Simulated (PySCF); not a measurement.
# C7H6N2O: a tour of settings

Which settings matter for C7H6N2O (`C=C(C#CC#N)NC(C)=O`), and how do bad ones show?

Programs: PySCF 2.14.0, with density-fitted response routines of our own. Each step states its level of theory. These are calculated values for one molecule in the gas phase, unless marked as measured. Atoms are numbered from 0 throughout.

### Step 1. The molecule as given

16 atoms, charge 0, multiplicity 1; geometry from: GFN2-xTB.

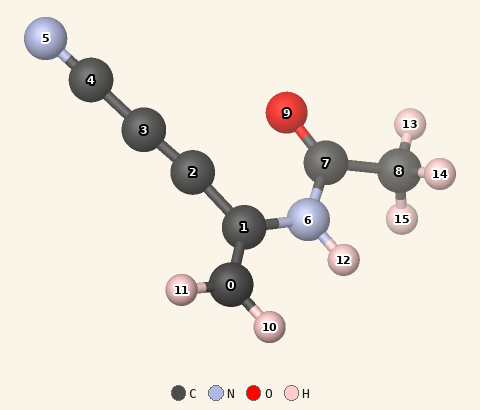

As it starts; carbon dark grey, nitrogen light blue, oxygen red, hydrogen pink, atoms numbered.

### Step 2. Ultraviolet spectrum: PBE0/def2-SVPD

What the job is given:

```
{"job": {"kind": "uv", "xc": "PBE0", "basis": "def2-SVPD", "nstates": 12, "ntriplets": 0, "tda": true}, "charge": 0, "multiplicity": 1}
C     -0.509244    -2.304587    -0.618829
C     -0.399469    -1.016541    -0.268556
C     -1.553770    -0.219974    -0.104910
C     -2.624387     0.339060    -0.000755
C     -3.792134     1.020419     0.131208
N     -4.792005     1.578723     0.237480
N      0.841466    -0.417359    -0.053996
C      1.043828     0.889588     0.305200
C      2.509313     1.228447     0.459884
O      0.141238     1.671072     0.475595
H      0.357804    -2.928742    -0.748588
H     -1.471241    -2.752208    -0.780608
H      1.642439    -1.019478    -0.180710
H      2.603582     2.273149     0.740616
H      2.959272     0.607556     1.232225
H      3.035708     1.059819    -0.477620
```

Level: TDA PBE0/def2-SVPD, vertical, gas phase, core orbitals frozen in the response.

Run with:

```console
$ OMP_NUM_THREADS=1 python probes_run.py task.json out
```

This one command runs all jobs of the session in turn.

Log:

```text
coarse grid: 14536 points
cycle   1  E = -453.9077348805  dE =  1.807e+00  |g| = 8.957e-01  |ddm| = 2.182e+01
cycle   2  E = -453.2422889524  dE =  6.654e-01  |g| = 1.992e+00  |ddm| = 7.160e+00
cycle   3  E = -454.0787555857  dE = -8.365e-01  |g| = 1.748e-01  |ddm| = 3.784e+00
cycle   4  E = -454.0841743896  dE = -5.419e-03  |g| = 9.146e-02  |ddm| = 6.884e-01
cycle   5  E = -454.0856601539  dE = -1.486e-03  |g| = 5.240e-02  |ddm| = 2.216e-01
cycle   6  E = -454.0863861223  dE = -7.260e-04  |g| = 9.896e-03  |ddm| = 1.095e-01
cycle   7  E = -454.0864062612  dE = -2.014e-05  |g| = 4.116e-03  |ddm| = 4.473e-02
cycle   8  E = -454.0864103084  dE = -4.047e-06  |g| = 1.402e-03  |ddm| = 1.203e-02
final grid: 143880 points
cycle   9  E = -454.1537513713  dE = -2.649e-05  |g| = 1.094e-02  |ddm| = 2.931e-01
cycle  10  E = -454.1536881565  dE =  6.321e-05  |g| = 2.093e-02  |ddm| = 6.462e-02
cycle  11  E = -454.1537758793  dE = -8.772e-05  |g| = 2.258e-03  |ddm| = 3.193e-02
cycle  12  E = -454.1537769969  dE = -1.118e-06  |g| = 5.467e-04  |ddm| = 7.017e-03
cycle  13  E = -454.1537770590  dE = -6.214e-08  |g| = 2.437e-04  |ddm| = 1.489e-03
cycle  14  E = -454.1537770747  dE = -1.566e-08  |g| = 5.967e-05  |ddm| = 4.908e-04
cycle  15  E = -454.1537770754  dE = -7.350e-10  |g| = 2.535e-05  |ddm| = 3.076e-04
converged SCF energy = -454.1537770754

Static polarisability (au): isotropic 109.143, principal 58.639 107.361 161.430

Singlet excitations
state   eV       nm        f      main configurations
  1   4.1246    300.6   0.00014   H-1->L 0.93
  2   4.6338    267.6   0.00006   H->L+1 0.92
  3   4.6963    264.0   0.16555   H->L 0.58, H-1->L+1 0.24
  4   5.2148    237.8   0.00029   H-3->L 0.63, H-1->L+2 0.30
  5   5.2665    235.4   0.11483   H-2->L 0.58, H->L 0.22, H-1->L+1 0.17
  6   5.7179    216.8   0.00123   H-1->L+2 0.58, H-3->L 0.30
  7   5.9632    207.9   0.15198   H->L+2 0.47, H-1->L+1 0.18, H-3->L+1 0.17
  8   5.9877    207.1   0.00055   H-2->L+1 0.80, H->L+3 0.12
  9   6.0956    203.4   0.00172   H->L+3 0.83, H-2->L+1 0.11
 10   6.3596    195.0   0.30024   H->L+2 0.43, H-3->L+1 0.27, H-1->L+1 0.21
 11   6.7275    184.3   0.01115   H-1->L+3 0.96
 12   7.0386    176.1   0.00018   H-3->L+2 0.53, H-1->L+6 0.18, H-6->L 0.16
```

Wall time 55 s (1 thread of Intel Xeon Platinum 8488C, shared host); peak memory 1 GiB.

The orbitals next to the gap, with their largest atomic shares:

| orbital | eV | atoms |
| --- | --- | --- |
| HOMO−3 | -8.89 | O9 26 %, C2 18 %, N5 15 % |
| HOMO−2 | -8.74 | N6 20 %, C2 20 %, N5 15 % |
| HOMO−1 | -7.69 | O9 42 %, C3 14 %, C2 12 % |
| HOMO | -7.22 | C0 29 %, N6 15 %, C1 14 % |
| LUMO | -2.16 | C0 22 %, C1 15 %, C3 14 % |
| LUMO+1 | -1.14 | C2 26 %, N5 23 %, C3 19 % |
| LUMO+2 | -0.26 | C7 28 %, O9 24 %, N6 9 % |

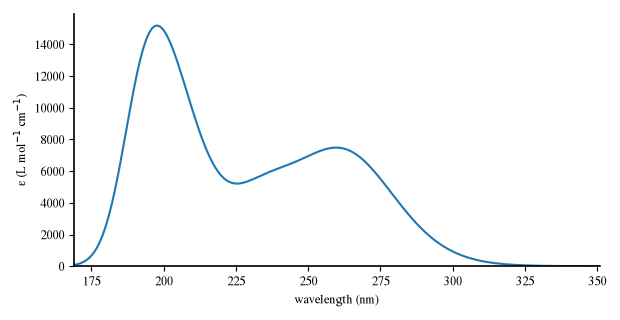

Absorption spectrum: each of the 12 states is a Gaussian band of 0.4 eV half-width at 1/e. Beyond the last state computed it falls off for lack of states.

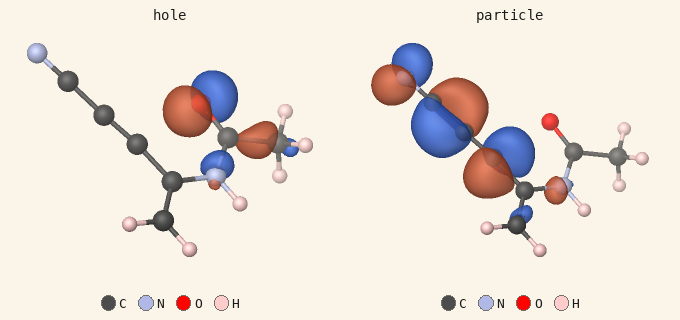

Leading natural transition orbitals of singlet state 10: the electron leaves the hole (left) for the particle orbital (right).

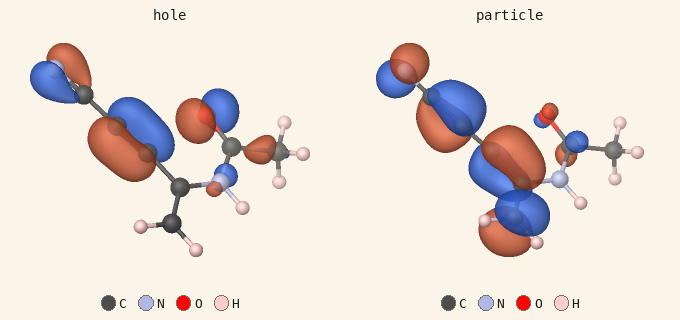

Leading natural transition orbitals of singlet state 1: the electron leaves the hole (left) for the particle orbital (right).

Ground-state properties from the same run:

| property | computed |
| --- | --- |
| dipole moment (D) | 8.31 |
| polarisability (Å³) | 16.17 |
| HOMO–LUMO gap (eV) | 5.06 |
| −ε(HOMO) (eV) | 7.22 |

Orbitals, density, ELF and potential are computed afterwards from the orbital file.

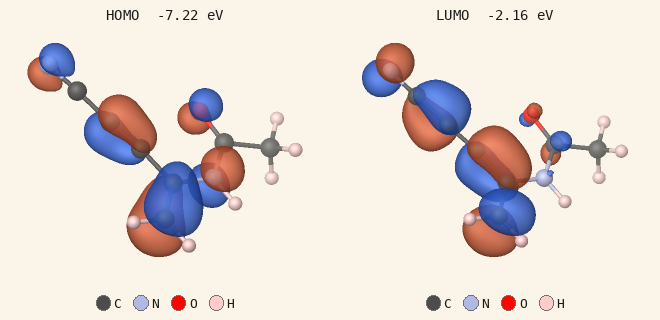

PBE0/def2-SVPD orbitals near the gap, drawn at the value that encloses 70 % of each; the two colours are the two signs.

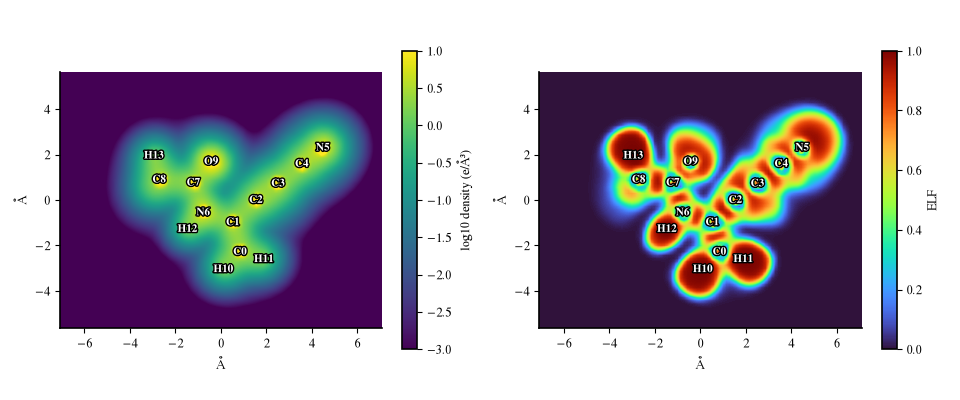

Density (left) and ELF (right) in a plane through or near 14 of the atoms.

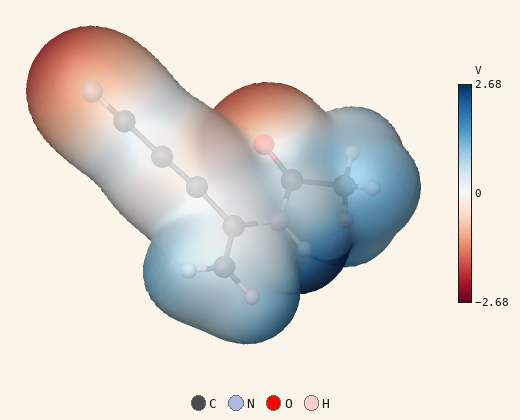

Electrostatic potential on the surface of density 0.002 e/bohr³; red is low, blue high. It runs from -1.77 V near N5 to 2.68 V near H12.

### Step 3. Shielding tensors: PBE0/pcSseg-1

The job, as its differences from that of step 2:

```diff
@@ -1,2 +1,2 @@
-{"job": {"kind": "uv", "xc": "PBE0", "basis": "def2-SVPD", "nstates": 12, "ntriplets": 0, "tda": true}, "charge": 0, "multiplicity": 1}
+{"job": {"kind": "nmr", "xc": "PBE0", "basis": "pcSseg-1", "pop": false}, "charge": 0, "multiplicity": 1}
 C     -0.509244    -2.304587    -0.618829
```

With the program's defaults for keys left out, this is: GIAO PBE0/pcSseg-1 NMR shielding, non-relativistic, gas phase.

Log:

```text
coarse grid: 14536 points
cycle   1  E = -454.1605289723  dE =  1.893e+00  |g| = 9.299e-01  |ddm| = 4.155e+00
cycle   2  E = -453.4903998663  dE =  6.701e-01  |g| = 2.026e+00  |ddm| = 3.243e+00
cycle   3  E = -454.3364498254  dE = -8.460e-01  |g| = 1.893e-01  |ddm| = 2.446e+00
cycle   4  E = -454.3428315207  dE = -6.382e-03  |g| = 9.394e-02  |ddm| = 1.941e-01
cycle   5  E = -454.3443205352  dE = -1.489e-03  |g| = 5.444e-02  |ddm| = 1.063e-01
cycle   6  E = -454.3450756958  dE = -7.552e-04  |g| = 1.062e-02  |ddm| = 4.606e-02
cycle   7  E = -454.3450985943  dE = -2.290e-05  |g| = 4.192e-03  |ddm| = 1.143e-02
cycle   8  E = -454.3451025269  dE = -3.933e-06  |g| = 1.499e-03  |ddm| = 5.104e-03
final grid: 143880 points
cycle   9  E = -454.4137538601  dE = -2.415e-05  |g| = 1.167e-02  |ddm| = 8.897e-02
cycle  10  E = -454.4136841903  dE =  6.967e-05  |g| = 2.240e-02  |ddm| = 2.626e-02
cycle  11  E = -454.4137805265  dE = -9.634e-05  |g| = 2.331e-03  |ddm| = 1.885e-02
cycle  12  E = -454.4137816567  dE = -1.130e-06  |g| = 5.612e-04  |ddm| = 2.251e-03
cycle  13  E = -454.4137817182  dE = -6.150e-08  |g| = 2.675e-04  |ddm| = 6.209e-04
cycle  14  E = -454.4137817368  dE = -1.860e-08  |g| = 5.973e-05  |ddm| = 2.590e-04
cycle  15  E = -454.4137817375  dE = -7.182e-10  |g| = 2.487e-05  |ddm| = 6.387e-05
converged SCF energy = -454.4137817375

GIAO shielding tensors (ppm)
atom      isotropic    diamagn.    paramagn.     s11        s22        s33       span
  0 C       73.061     251.655    -178.594    -36.124     96.995    158.311    194.435
  1 C       56.465     251.883    -195.417    -48.933     74.794    143.535    192.467
  2 C      110.078     249.035    -138.957      2.240     14.004    313.990    311.750
  3 C      103.646     247.750    -144.103     52.379     59.766    198.793    146.414
  4 C       75.096     267.663    -192.567    -32.731    -32.461    290.480    323.212
  5 N      -54.501     342.910    -397.411   -224.397   -214.648    275.542    499.939
  6 N      109.724     334.395    -224.671     10.577    132.984    185.612    175.035
  7 C       20.047     245.796    -225.749    -80.128     47.261     93.009    173.136
  8 C      162.713     250.899     -88.186    136.744    156.187    195.207     58.463
  9 O     -134.851     403.689    -538.540   -486.367   -233.146    314.961    801.328
 10 H       26.505      30.041      -3.536     23.487     25.096     30.932      7.445
 11 H       26.378      28.577      -2.200     23.434     24.702     30.998      7.564
 12 H       25.649      36.327     -10.678     20.627     27.066     29.254      8.628
 13 H       29.768      27.270       2.497     25.786     28.142     35.375      9.588
 14 H       29.752      28.620       1.132     26.180     28.853     34.224      8.043
 15 H       29.760      28.687       1.072     26.179     28.873     34.226      8.047
```

It took 39 s on 1 thread of Intel Xeon Platinum 8488C, shared host; peak memory 1.1 GiB.

Shifts follow as δ = σ(reference) − σ, with reference shieldings (ppm) from runs at the same level and on the same kind of geometry: 1H TMS 31.72, 13C TMS 186.9, 15N NH3 267.7, 17O H2O 336.1. The references are single molecules in the gas phase, so shifts against H2O, NH3, PH3, H3PO4 or CFCl3 are not on the usual liquid scales and can be off by tens of ppm. Atoms listed in one row are averaged.

| atoms | environment | σ (ppm) | δ (ppm) | δ scaled to CDCl3 |
| --- | --- | --- | --- | --- |
| C7 | amide carbonyl carbon | 20.0 | 166.9 | 161.0 |
| C1 | alkene carbon bearing nitrogen | 56.5 | 130.5 | 125.4 |
| C0 | β carbon of an enol-ether or enamine type C=C | 73.1 | 113.9 | 109.2 |
| C4 | nitrile carbon | 75.1 | 111.8 | 107.2 |
| C3 | alkyne carbon | 103.6 | 83.3 | 79.4 |
| C2 | alkyne carbon | 110.1 | 76.8 | 73.1 |
| C8 | methyl carbon α to a carbonyl | 162.7 | 24.2 | 21.7 |
| H12 | hydrogen on an amide-type nitrogen | 25.65 | 6.07 | – |
| H11 | hydrogen on a β carbon of an enol-ether or enamine type C=C | 26.38 | 5.34 | 5.14 |
| H10 | hydrogen on a β carbon of an enol-ether or enamine type C=C | 26.50 | 5.21 | 5.02 |
| H13, H14, H15 | hydrogen on a methyl carbon α to a carbonyl | 29.76 | 1.96 | 1.95 |
| N5 | nitrile nitrogen | -54.5 | 322.2 | – |
| N6 | amide-type nitrogen | 109.7 | 158.0 | – |
| O9 | amide-type carbonyl oxygen | -134.9 | 470.9 | – |

The scaled column applies a straight-line fit of computed shieldings to shifts measured in CDCl3 (root-mean-square error 0.16 ppm for H, 1.9 ppm for C).

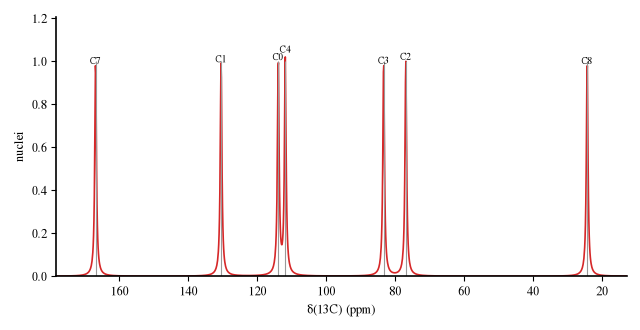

13C lines at the computed shifts, without couplings. Lines are broadened to a width of 0.57 ppm (Lorentzian).

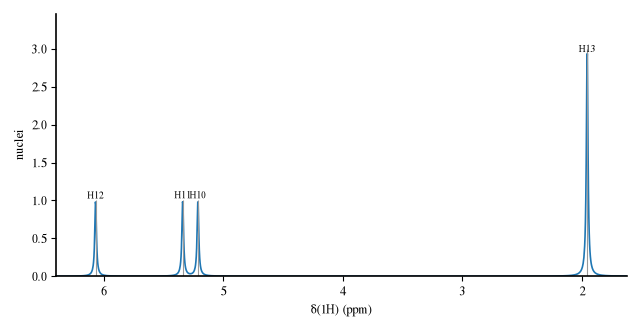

1H lines at the computed shifts, without couplings. Lines are broadened to a width of 0.02 ppm (Lorentzian).

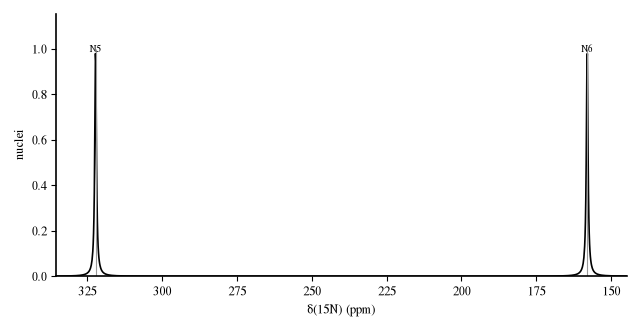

15N lines at the computed shifts, without couplings. Lines are broadened to a width of 0.66 ppm (Lorentzian).

[end of part 1 of 2]
